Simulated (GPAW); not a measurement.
## Run report: SiPH₃O, property calculation

- system: SiPH₃O
- method: PBE/real-space grid, RKS, scalar-relativistic datasets (GPAW 26.7.0)

The geometry comes from this level: GFN2-xTB.

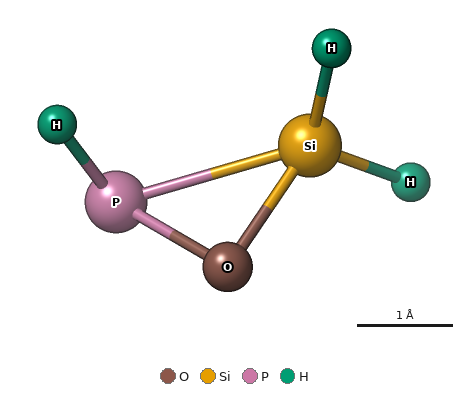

*The structure as given in the input (ball-and-stick view, seen at a tilt).*

Bond lengths as drawn: H–P 1.41 Å, H–Si 1.45 Å, O–P 1.74 Å, O–Si 1.64 Å and P–Si 2.19 Å.

**The input (run.py)**
```python
import numpy as np
from ase.io import read
from ase.units import Debye
from gpaw import GPAW

# Structure
system = read('gs.xyz')
system.center(vacuum=4.5)

# Ground state
calculator = GPAW(mode='fd', h=0.18, xc='PBE', maxiter=150, txt='-')
system.calc = calculator

energy = system.get_potential_energy()
print(f'Energy: {energy:.5f} eV')
forces = system.get_forces()
print('Forces (eV/Ang)')
for symbol, f in zip(system.symbols, forces):
    print(f'{symbol:2} {f[0]:9.4f} {f[1]:9.4f} {f[2]:9.4f}')
dipole = system.get_dipole_moment() / Debye
print(f'Dipole: {np.linalg.norm(dipole):.3f} D')
homo, lumo = calculator.get_homo_lumo()
print(f'HOMO: {homo:.3f} eV')
print(f'LUMO                    {lumo:.3f} eV')
print(f'Gap: {lumo - homo:.3f} eV')
```

**File gs.xyz**
```
6

O      0.793310    -0.904490     0.159380
Si    -0.292440     0.001910    -0.678620
P     -0.172200    -0.310650     1.484680
H     -1.250750    -0.792860    -1.416220
H      0.296010     1.182980    -1.279370
H      0.626080     0.823110     1.730150
```

Launch command:
```bash
python run.py > run.log
```

**Output**
```
__  _  _
 | _ |_)|_||  |
 |__||  | ||/\| - 26.7.0

units:  Angstrom and eV
cores:  1
OpenMP: False

Versions:
  Python: 3.12.14
  ASE:    3.29.0
  Numpy:  2.5.5
  Scipy:  1.18.1
  Libxc:  7.0.0

        _gpaw.cpython-312-x86_64-linux-gnu.so

Input parameters:
  mode=FD(),
  h=0.18,
  maxiter=150,
  xc=XC(name='PBE')

Diagonalizing LCAO Hamiltonian
Converting LCAO to fd mode
        .--------------------------.
       /|                          |
      / |                          |
     /  |                          |
    /   |                          |
   /    |                          |
  /     |                          |
 *      |                          |
 |      |                          |
 |      |            H             |
 |      |         P                |
 |      |                          |
 |      |         SiO              |
 |      |                          |
 |      |      H                   |
 |      .--------------------------.
 |     /                          /
 |    /                          /
 |   /                          /
 |  /                          /
 | /                          /
 |/                          /
 *--------------------------*

Atoms  # Å, Bohr magnetons
|   | symbol |        x |        y |        z |    initial magnetic moments |
|---|--------|----------|----------|----------|-----------------------------|
| 0 |      O | 6.544060 | 4.500000 | 6.075600 | ( 0.0000,  0.0000,  0.0000) |
| 1 |     Si | 5.458310 | 5.406400 | 5.237600 | ( 0.0000,  0.0000,  0.0000) |
| 2 |      P | 5.578550 | 5.093840 | 7.400900 | ( 0.0000,  0.0000,  0.0000) |
| 3 |      H | 4.500000 | 4.611630 | 4.500000 | ( 0.0000,  0.0000,  0.0000) |
| 4 |      H | 6.046760 | 6.587470 | 4.636850 | ( 0.0000,  0.0000,  0.0000) |
| 5 |      H | 6.376830 | 6.227600 | 7.646370 | ( 0.0000,  0.0000,  0.0000) |

Unit cell  # Å
| periodic |         x |         y |         z |   lengths |    angles |
|----------|-----------|-----------|-----------|-----------|-----------|
|       no | 11.044060 |  0.000000 |  0.000000 | 11.044060 | 90.000000 |
|       no |  0.000000 | 11.087470 |  0.000000 | 11.087470 | 90.000000 |
|       no |  0.000000 |  0.000000 | 12.146370 | 12.146370 | 90.000000 |

Number of symmetries: 1
Symmetry operations  # r_c * U_cc + t_c -> r_c
|   | kind |            matrix            |
|---|------|------------------------------|
| 0 |  E   |  1, 0, 0,  0, 1, 0,  0, 0, 1 |

BZ-sampling:
  Number of BZ points: 1
  Number of IBZ points: 1

  Monkhorst-Pack size: [1, 1, 1]
  Monkhorst-Pack shift: [0, 0, 0]

K-points  # in reciprocal-cell coordinates
|   |                                coordinates |     weight |
|---|--------------------------------------------|------------|
| 0 | (  0.00000000,   0.00000000,   0.00000000) | 1.00000000 |

Uniform wave function grid shape: (np.int64(59), np.int64(59), np.int64(67))
Spin-components: 1 (collinear spins)
Bands:           15
Projectors:      24
Spin-degeneracy: 2
Datatype:        float64

  Storage: CPU
  Wave functions: 27_987_240 bytes (27_987_240 per core)

Parallelization:
  kpt:    1
  domain: 1
  band:   1

Density:
  Valence electrons: 18.0
  Components: 1
  Grid points: [60 60 68]
  Charge: 0.0  # |e|

Potential:
  Grid points: [60 60 68]

species:
  O:
    name:    Oxygen
    Z:       8.0
    valence: 6
    core:    2
    charge:  0.0  # [|e|]
    file:    O.PBE.gz
    compensation charges:
      type: gauss
      rc: 0.21  # [Å]
      lmax: 2
    cutoffs:
      filter: 1.17  # [Å]
      core: 0.83  # [Å]
    projectors
    | kind |    occ | energy [eV] | rcut [Å] |
    |------|--------|-------------|----------|
    |   2s |  2.000 |     -23.961 |    0.688 |
    |   2p |  4.000 |      -9.029 |    0.598 |
    |    s |        |       3.251 |    0.688 |
    |    p |        |      18.182 |    0.598 |
    |    d |        |       0.000 |    0.619 |

    Using partial waves for O as LCAO basis

  Si:
    name:    Silicon
    Z:       14.0
    valence: 4
    core:    10
    charge:  0.0  # [|e|]
    file:    Si.PBE.gz
    compensation charges:
      type: gauss
      rc: 0.33  # [Å]
      lmax: 2
    cutoffs:
      filter: 1.86  # [Å]
      core: 2.06  # [Å]
    projectors
    | kind |    occ | energy [eV] | rcut [Å] |
    |------|--------|-------------|----------|
    |   3s |  2.000 |     -10.812 |    1.058 |
    |   3p |  2.000 |      -4.081 |    1.058 |
    |    s |        |      16.399 |    1.058 |
    |    p |        |      23.130 |    1.058 |
    |    d |        |       0.000 |    1.058 |

    Using partial waves for Si as LCAO basis

  P:
    name:    Phosphorus
    Z:       15.0
    valence: 5
    core:    10
    charge:  0.0  # [|e|]
    file:    P.PBE.gz
    compensation charges:
      type: gauss
      rc: 0.30  # [Å]
      lmax: 2
    cutoffs:
      filter: 1.69  # [Å]
      core: 1.81  # [Å]
    projectors
    | kind |    occ | energy [eV] | rcut [Å] |
    |------|--------|-------------|----------|
    |   3s |  2.000 |     -13.968 |    0.953 |
    |   3p |  3.000 |      -5.506 |    0.953 |
    |    s |        |      13.244 |    0.953 |
    |    p |        |      21.705 |    0.953 |
    |    d |        |       0.000 |    0.953 |

    Using partial waves for P as LCAO basis

  H:
    name:    Hydrogen
    Z:       1.0
    valence: 1
    core:    0
    charge:  0.0  # [|e|]
    file:    H.PBE.gz
    compensation charges:
      type: gauss
      rc: 0.15  # [Å]
      lmax: 2
    cutoffs:
      filter: 0.85  # [Å]
      core: 0.53  # [Å]
    projectors
    | kind |    occ | energy [eV] | rcut [Å] |
    |------|--------|-------------|----------|
    |   1s |  1.000 |      -6.494 |    0.476 |
    |    s |        |      20.717 |    0.476 |
    |    p |        |       0.000 |    0.476 |

    Using partial waves for H as LCAO basis

Reference energy: -19267.580697  # eV

eigensolver:
  PPCG
  Converge bands: occupied
  niter=2

density mixing:
  MSR1-Mixer
  Pratt-step length: 0.05
  Maximum mixing coefficient: 0.75
  Old densities: 10
  SVD Regularization: 0.005
  Good broyden scale: 1.0
  Trust region scale: 1.0
  Backstep threshold: 4.0
  History deletion threshold: 6.0
  Fourier metric: weight=20.0, sigma=0.015

occupation numbers:
  # Zero width

FastPoissonSolver using
    Stencil: 6*3+1=19 point O(h^6) finite-difference Laplacian
    FFT axes: []
    FST axes: [np.int64(0), np.int64(1), np.int64(2)]

xc functional:
  name: PBE with 2 nearest neighbor stencil
interpolation: tri-quintic # 5. degree polynomial

Initialization done in: 2.367 s

convergence criteria:
- Maximum [total energy] change in last 3 cyles: 0.0005 eV / valence electron
- Maximum integral of absolute [dens]ity change: 0.0001 electrons / valence electron
- Maximum integral of absolute [eigenst]ate change: 4e-08 eV^2 / valence electron
maximum number of iterations: 150

SCF iterations
|iter     |     time |      energy | eigst |  dens |
|---------|----------|-------------|-------|-------|
|iter:   1| 00:00:03 |  -29.509417 | +1.13 |       |
|iter:   2| 00:00:05 |  -29.081219 | +0.08 | -0.65 |
|iter:   3| 00:00:06 |  -27.339787 | +0.39 | -0.69 |
|iter:   4| 00:00:08 |  -27.282455 | -0.27 | -1.18 |
|iter:   5| 00:00:09 |  -27.268090 | -1.04 | -1.58 |
|iter:   6| 00:00:11 |  -27.269842 | -1.83 | -2.12 |
|iter:   7| 00:00:12 |  -27.270110c| -2.76 | -2.55 |
|iter:   8| 00:00:14 |  -27.270153c| -3.49 | -3.01 |
|iter:   9| 00:00:15 |  -27.270159c| -4.25 | -3.59 |
|iter:  10| 00:00:16 |  -27.270160c| -4.91 | -4.07c|
|iter:  11| 00:00:18 |  -27.270161c| -5.60 | -4.51c|
|iter:  12| 00:00:19 |  -27.270161c| -6.27 | -4.93c|
|iter:  13| 00:00:21 |  -27.270161c| -6.91 | -5.42c|
|iter:  14| 00:00:22 |  -27.270161c| -7.58c| -5.75c|

Converged in 14 steps
SCF loop duration: 20.205 s (1.443 s/step)
Energy contributions relative to reference atoms: (reference = -19267.580697)

Energy contributions:
  Kinetic:          37.632587
  Coulomb:         -38.197006
  Zero:              0.445347
  External:          0.000000
  Xc:              -27.151088
  Entropy:           0.000000
  Spinorbit:         0.000000
  ----------------------------
  Free energy:     -27.270161
  Extrapolated:    -27.270161

dipole moment: (-0.166710, 0.256157, -0.215937)  # |e|*Ang

Fermi level: -4.004
Eigenvalues  # (at kpt = [0.000, 0.000, 0.000])
| band index |      eig [eV] | occ [0-2] |
|------------|---------------|-----------|
|          0 |       -25.177 |     2.000 |
|          1 |       -15.047 |     2.000 |
|          2 |       -13.324 |     2.000 |
|          3 |       -10.724 |     2.000 |
|          4 |        -9.945 |     2.000 |
|          5 |        -9.669 |     2.000 |
|          6 |        -8.314 |     2.000 |
|          7 |        -6.753 |     2.000 |
|          8 |        -6.026 |     2.000 |
|          9 |        -1.982 |     0.000 |
|         10 |        -1.834 |     0.000 |
|         11 |        -0.701 |     0.000 |
|         12 |         0.119 |     0.000 |
|         13 |         0.358 |     0.000 |
|         14 |         0.584 |     0.000 |

Gap: 4.043 eV
Transition (v -> c):
  (s=0, k=0, n=8, [0.00, 0.00, 0.00]) -> (s=0, k=0, n=9, [0.00, 0.00, 0.00])
No difference between direct/indirect transitions
vacuum-level: 0.000  # V
Energy: -27.27016 eV

Forces  # eV/Ang
|        x |        y |        z |
|----------|----------|----------|
|  1.27713 | -1.21587 |  0.31792 |  # O    0
| -0.63212 |  0.60457 |  0.48765 |  # Si   1
| -0.56499 | -0.35179 |  0.10060 |  # P    2
| -0.52036 | -0.25281 | -0.59226 |  # H    3
|  0.15265 |  0.56763 | -0.50898 |  # H    4
|  0.26482 |  0.71349 |  0.20131 |  # H    5

Force computation time: 0.081  # s
Forces (eV/Ang)
O     1.2771   -1.2159    0.3179
Si   -0.6321    0.6046    0.4876
P    -0.5650   -0.3518    0.1006
H    -0.5204   -0.2528   -0.5923
H     0.1526    0.5676   -0.5090
H     0.2648    0.7135    0.2013
Dipole: 1.797 D
HOMO: -6.026 eV
LUMO                    -1.982 eV
Gap: 4.043 eV
```

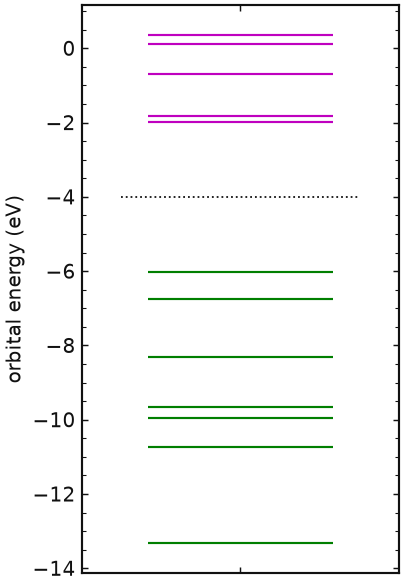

*Orbital energies near the frontier; the dotted line parts filled from empty levels, and levels within 0.02 eV of each other stand side by side.*

Highest filled −6.03 eV, lowest empty −1.98 eV, 4.05 eV apart.

**Summary**

- outcome: converged
- energy relative to the program's reference atoms: −27.2702 eV
- largest force: 1.792 eV/Å
- HOMO: −6.03 eV
- LUMO: −1.98 eV
- dipole moment: 1.80 D
- hardware: 1 thread of Intel Xeon (Sapphire Rapids), 64 GiB of memory available, shared host
- wall time: 23 s
- peak memory: 0.63 GiB
